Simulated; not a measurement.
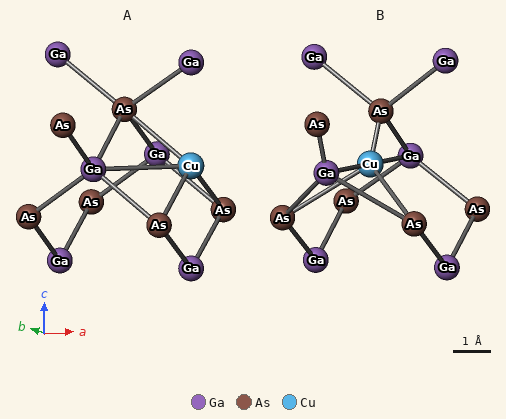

Two geometries of a defect cell of composition Ga32As32Cu, drawn at one scale. One is the start of a relaxation, the other its converged end. The picture is a ball-and-stick view of the atoms within 4.2 Å of the atom that moves most (axes of the cell of the calculation (origin shifted)), seen slightly off an axis.

The calculation used DFT, PBEsol, PAW, plane waves. Set-up: plane-wave cutoff 420 eV; k-point mesh 1 × 1 × 1; mesh shifted by (0.25, 0.25, 0.25); collinear spin; atoms relaxed in a fixed cell; force threshold 0.03 eV/Å; at most 80 steps.

Which of the two is the end point?

Answer. Structure A is the relaxed one. Over 28 geometry steps the energy falls by 21.127 eV per cell of the calculation. Largest force component: 43 eV/Å at the start, 0.012 eV/Å at the end. The Cu atom moves most: 2.06 Å along [2 −1 0]. Largest moves by element: Cu 2.06 Å, Ga 1.32 Å, As 0.11 Å. The cell doesn't change. Some distances before and after: As–Cu 2.843 → 4.685 Å, As–Ga 3.650 → 2.495 Å, As–Cu 3.586 → 2.507 Å, As–Cu 1.531 → 2.508 Å. New bonds form, among them: As–Cu (3.59 → 2.51 Å). Among the angles between lasting bonds that change: As–Ga–Cu 60.8° → 124.5°, Ga–As–Cu 120.1° → 179.0°, Ga–Cu–As 112.5° → 55.1°.

The PBEsol relaxation behind this (65 atoms in its input) took 36 s on one NVIDIA GB200 GPU, with 8 threads of Arm Neoverse V2. Command: `dft run in.yaml --threads 8 --pin off --max-ram 118750MiB --runs-dir r --events-out ev --progress --plain --backend cuda --devices 0, --max-vram 170GiB`. The host was shared, and the program was a development build.
